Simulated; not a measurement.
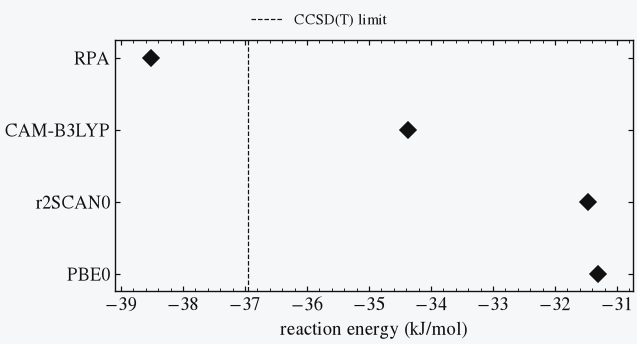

Electronic reaction energy of C₂H₇InO (OC[CH2][InH2]) + CH₇GeN (C[NH][GeH3]) → CH₈GeInN (C[N]([GeH3])[InH2]) + C₂H₆O (CCO) (SMILES in brackets) at several levels (functionals in def2-TZVPP unless a basis is named), isolated molecules at PBE0-D4 triple-zeta geometries, minima by their frequencies, no zero-point or thermal terms. The line is frozen-core CCSD(T) at the basis limit (MP2 extrapolated from triple and quadruple zeta, plus CCSD(T) less MP2 in a smaller set). RPA holds a correlation term that converges slowly with the basis, so part of the distance to the limit is basis error. Core potentials past Kr.

Which level comes closest to the line (CCSD(T) limit), and which misses most?

Closest RPA (−38.5 kJ/mol), against −37.0 kJ/mol; farthest PBE0 (−31.3 kJ/mol).

What do zero-point energy and temperature add?

Zero-point change −0.5 kJ/mol; at 298.15 K and 1 bar the CCSD(T) limit plus thermal terms gives an enthalpy of reaction of −36.5 and a free energy of −37.2 kJ/mol (harmonic PBE0-D4 modes, ideal gas).

Known limits of this run: no scalar relativity up to krypton; outer-core shells are correlated without core-valence functions, which makes the correlated values less sure; spin-orbit coupling is left out, and with In it can shift these values; one conformer of each flexible molecule.
